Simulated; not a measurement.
# Band structure of SbAs

A single layer of SbAs with a hexagonal cell, 1.5 Å from its lowest to its highest nuclei, with a = 3.831 Å in the plane. The plot shows bands taken from a PBE calculation by the program (a plane-wave cutoff of 420 eV and 6 × 6 × 1 k-points). Dots are the computed points. Zero is the top of the valence band.

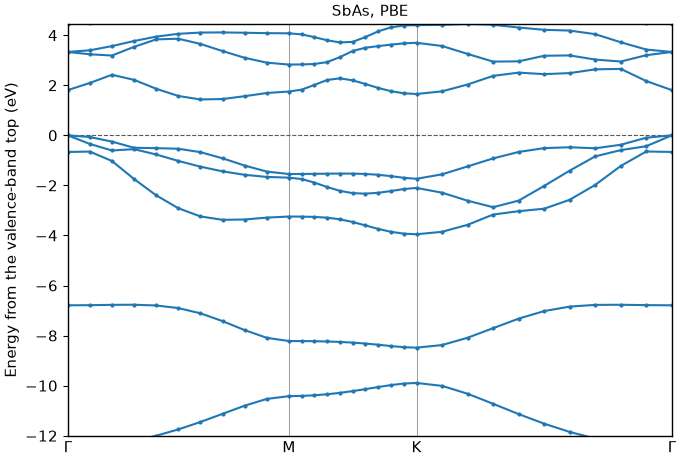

## Exercises

1. Where on the path is the highest filled state?
2. Where is the bottom of the conduction band?
3. Is the gap on this path direct, and how large is it?

## Answers

1. At Γ.
2. Between M and Γ (about 40 % of the way from M).
3. Indirect, 1.43 eV; the smallest vertical gap is 1.81 eV.

Gaps from PBE tend to fall short of measured ones, often by a third or more. Spin–orbit coupling is left out.

Run time: 4.1 s on 1 × NVIDIA H100 80GB HBM3 (shared by up to 6 runs) with 2 threads of AMD EPYC 7R13 (Zen 3), shared host (SCF and bands, PBE, SbAs, 2 atoms, k-mesh 6×6×1, cutoff 420 eV).
